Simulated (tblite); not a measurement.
# C4H6Be (Be(vinyl)2) at GFN2-xTB

Aim: the energy difference between two shapes of C4H6Be (Be(vinyl)2) at GFN2-xTB, from 2 runs. The job is set up through a Python script.

Program for the calculation: tblite 0.8.0.

5 further runs of the same task are left out: 1 that didn't finish, 4 set aside as unsound or not needed.

### 1 The structure to begin with

The species is C4H6Be (11 atoms), meant as a singlet with charge 0. SMILES: `C=[CH][Be][CH]=C`. The shape comes from GFN2-xTB, which is rough for such elements, and wasn't checked as a minimum.

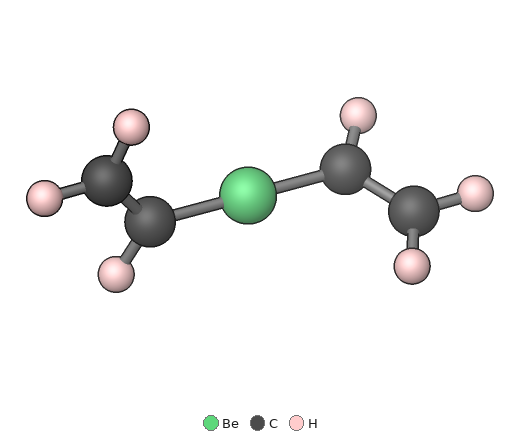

The structure, seen from a chosen angle (beryllium green, carbon dark grey, hydrogen pink).

### 2 Energy and one-electron properties at GFN2-xTB

File xtb_job.py:

```python
# GFN2-xTB single point with population analysis
import json
import numpy as np
from tblite.interface import Calculator

symbols = ["Be", "C", "C", "H", "H", "H", "C", "C", "H", "H", "H"]
numbers = np.array([4, 6, 6, 1, 1, 1, 6, 6, 1, 1, 1])
positions = np.array([  # bohr
    [0.400187, -0.525741, -0.002457],
    [0.435639, -0.551724, 3.220282],
    [-1.634519, -0.571094, 4.656776],
    [2.175679, -0.548002, 4.329268],
    [-3.512982, -0.579201, 3.857933],
    [-1.576863, -0.583529, 6.705070],
    [0.395047, -0.543939, -3.225479],
    [0.967596, 1.452406, -4.652373],
    [-0.089327, -2.209298, -4.342534],
    [1.489709, 3.253390, -3.845309],
    [0.949814, 1.406731, -6.701158],
])

tb = Calculator("GFN2-xTB", numbers, positions, charge=0, uhf=0)
tb.set("verbosity", 0)
tb.add("bond-orders")
tb.add("molecular-multipoles")
sp = tb.singlepoint()

thr = 0.2
print(f"total energy: {sp.get('energy'):.8f} Eh")
eps = np.atleast_2d(sp.get("orbital-energies")) * 27.211386
occ = np.atleast_2d(sp.get("orbital-occupations"))
filled = occ.sum(axis=0) if eps.shape[0] == 1 else occ[0]
homo = np.nonzero(filled > 0.5)[0].max()
print(f"HOMO {eps[0, homo]:.4f} eV")
if homo + 1 < eps.shape[1]:
    print(f"LUMO {eps[0, homo + 1]:.4f} eV, gap {eps[0, homo + 1] - eps[0, homo]:.4f} eV")
mu = sp.get("dipole") * 2.541746
print(f"dipole: {np.linalg.norm(mu):.4f} D, components " + " ".join(f"{c:.4f}" for c in mu))
q = sp.get("charges")
print("atom     charge    atomic energy/Eh")
for i, (s, e) in enumerate(zip(symbols, sp.get("energies"))):
    print(f"{s:<2}{i + 1:<3} {q[i]:9.4f} {e:14.6f}")
bo = sp.get("bond-orders")
bo = bo[..., 0] if bo.ndim == 3 else bo
print("Bond orders above {}:".format(thr))
for i in range(len(symbols)):
    for k in range(i):
        if bo[i, k] > thr:
            print(f"  {symbols[k]}{k + 1}-{symbols[i]}{i + 1}  {bo[i, k]:.3f}")
print("traceless quadrupole (xx xy yy xz yz zz, e bohr^2):", np.round(sp.get("quadrupole"), 4))
out = {k: np.asarray(sp.get(k)).tolist() for k in ("energy", "gradient", "charges", "dipole", "orbital-energies", "orbital-occupations", "bond-orders", "energies", "quadrupole")}
out.update(symbols=symbols, positions=(positions * 0.529177210903).tolist())
json.dump(out, open("results.json", "w"))
```

The run is started by

```
$ python xtb_job.py
```

Standard output:

```text
total energy: -12.16307542 Eh
HOMO -9.9196 eV
LUMO -6.3600 eV, gap 3.5596 eV
dipole: 0.0013 D, components 0.0012 -0.0003 -0.0000
atom     charge    atomic energy/Eh
Be1      0.4712      -0.619526
C 2     -0.2125      -2.127214
C 3     -0.0672      -2.136979
H 4      0.0199      -0.500132
H 5      0.0064      -0.507093
H 6      0.0179      -0.500364
C 7     -0.2125      -2.127225
C 8     -0.0672      -2.136972
H 9      0.0199      -0.500109
H 10     0.0064      -0.507095
H 11     0.0178      -0.500367
Bond orders above 0.2:
  Be1-C2  0.952
  C2-C3  1.950
  C2-H4  0.962
  C3-H5  0.981
  C3-H6  0.972
  Be1-C7  0.952
  C7-C8  1.950
  C7-H9  0.962
  C8-H10  0.981
  C8-H11  0.972
traceless quadrupole (xx xy yy xz yz zz, e bohr^2): [ 1.5705  1.0035  1.3638  0.9885  0.7638 -2.9343]
```

Wall time 0.25 s (1 thread of AMD EPYC, shared host).

Atomic charges (e):

```
atom  Mulliken
 Be1    +0.471
  C2    -0.212
  C3    -0.067
  H4    +0.020
  H5    +0.006
  H6    +0.018
  C7    -0.213
  C8    -0.067
  H9    +0.020
 H10    +0.006
 H11    +0.018
```

### 3 The distorted shape

File script.py:

```python
# GFN2-xTB single point with population analysis
import json
import numpy as np
from tblite.interface import Calculator

symbols = ["Be", "C", "C", "H", "H", "H", "C", "C", "H", "H", "H"]
numbers = np.array([4, 6, 6, 1, 1, 1, 6, 6, 1, 1, 1])
positions = np.array([
    [0.252934, -0.348008, 0.080912],
    [0.202098, -0.270260, 1.709542],
    [-0.873569, -0.323942, 2.467084],
    [1.250807, -0.288437, 2.254429],
    [-1.822685, -0.275166, 2.040042],
    [-0.845715, -0.262096, 3.552829],
    [0.112578, -0.296113, -1.783784],
    [0.473953, 0.830793, -2.474211],
    [-0.055391, -1.231028, -2.272168],
    [0.821921, 1.712185, -2.034609],
    [0.513574, 0.704261, -3.503699],
]) / 0.5291772  # angstrom to bohr

calculator = Calculator("GFN2-xTB", numbers, positions, charge=0, uhf=0)
calculator.set("verbosity", 0)
calculator.add("bond-orders")
calculator.add("molecular-multipoles")
result = calculator.singlepoint()

thr = 0.2
print(f"E(total): {result.get('energy') * 27.211386:.8f} eV")
eps = np.atleast_2d(result.get("orbital-energies")) * 27.211386
occ = np.atleast_2d(result.get("orbital-occupations"))
filled = occ.sum(axis=0) if eps.shape[0] == 1 else occ[0]
homo = np.nonzero(filled > 0.5)[0].max()
print("  MO   occupation   energy/eV")
for i in range(max(0, homo - 4), min(eps.shape[1], homo + 5)):
    print(f"{i + 1:4d} {filled[i]:10.4f} {eps[0, i]:12.4f}")
mu = result.get("dipole") * 2.541746
print(f"dipole: {np.linalg.norm(mu):.4f} D, components " + " ".join(f"{c:.4f}" for c in mu))
q = result.get("charges")
print("atom     charge    atomic energy/Eh")
for i, (s, e) in enumerate(zip(symbols, result.get("energies"))):
    print(f"{s:<2}{i + 1:<3} {q[i]:9.4f} {e:14.6f}")
bo = result.get("bond-orders")
bo = bo[..., 0] if bo.ndim == 3 else bo
print("Wiberg-Mayer bond orders above {}:".format(thr))
for i in range(len(symbols)):
    for k in range(i):
        if bo[i, k] > thr:
            print(f"  {symbols[k]}{k + 1}-{symbols[i]}{i + 1}  {bo[i, k]:.3f}")
print("traceless quadrupole (xx xy yy xz yz zz, e bohr^2):", np.round(result.get("quadrupole"), 4))
out = {k: np.asarray(result.get(k)).tolist() for k in ("energy", "gradient", "charges", "dipole", "orbital-energies", "orbital-occupations", "bond-orders", "energies", "quadrupole")}
out.update(symbols=symbols, positions=(positions * 0.529177210903).tolist())
json.dump(out, open("results.json", "w"))
```

The run is started by

```
$ python script.py
```

Standard output:

```text
E(total): -330.36441168 eV
  MO   occupation   energy/eV
   8     2.0000     -12.0749
   9     2.0000     -10.9556
  10     2.0000     -10.4712
  11     2.0000     -10.3381
  12     2.0000      -9.6571
  13     0.0000      -6.3925
  14     0.0000      -5.9891
  15     0.0000      -3.9600
  16     0.0000      -3.1823
dipole: 0.8531 D, components 0.5764 -0.4545 0.4346
atom     charge    atomic energy/Eh
Be1      0.4633      -0.612652
C 2     -0.2065      -2.121196
C 3     -0.0658      -2.138237
H 4     -0.0065      -0.503767
H 5      0.0214      -0.502012
H 6      0.0173      -0.499970
C 7     -0.2068      -2.117043
C 8     -0.0878      -2.140303
H 9      0.0191      -0.504956
H 10     0.0217      -0.504715
H 11     0.0306      -0.495816
Wiberg-Mayer bond orders above 0.2:
  Be1-C2  0.952
  C2-C3  1.949
  C2-H4  0.946
  C3-H5  0.980
  C3-H6  0.970
  Be1-C7  0.946
  C7-C8  1.957
  C7-H9  0.972
  C8-H10  0.984
  C8-H11  0.977
traceless quadrupole (xx xy yy xz yz zz, e bohr^2): [ 2.0169  0.5486  1.7746 -0.4625  0.9824 -3.7916]
```

Wall time 0.31 s (1 thread of AMD EPYC, shared host).

Atomic charges (e):

```csv
atom,Mulliken
Be1,+0.463
C2,-0.206
C3,-0.066
H4,-0.007
H5,+0.021
H6,+0.017
C7,-0.207
C8,-0.088
H9,+0.019
H10,+0.022
H11,+0.031
```

### 4 What came out

Level: GFN2-xTB.

| quantity | value |
| --- | --- |
| first shape: total energy | -12.16308 Eh |
| first shape: dipole moment | 0.00 D |
| first shape: HOMO energy | -9.92 eV |
| first shape: LUMO energy | -6.36 eV |
| first shape: HOMO–LUMO gap | 3.56 eV |
| first shape: largest force on an atom | 0.009 eV/Å |
| distorted shape: total energy | -12.14067 Eh |
| distorted shape: dipole moment | 0.85 D |
| distorted shape: HOMO energy | -9.66 eV |
| distorted shape: LUMO energy | -6.39 eV |
| distorted shape: HOMO–LUMO gap | 3.26 eV |
| distorted shape: largest force on an atom | 3.872 eV/Å |
| energy change with the atoms displaced | 0.610 eV |

With the atoms displaced the energy rises by 0.61 eV (14.1 kcal/mol).
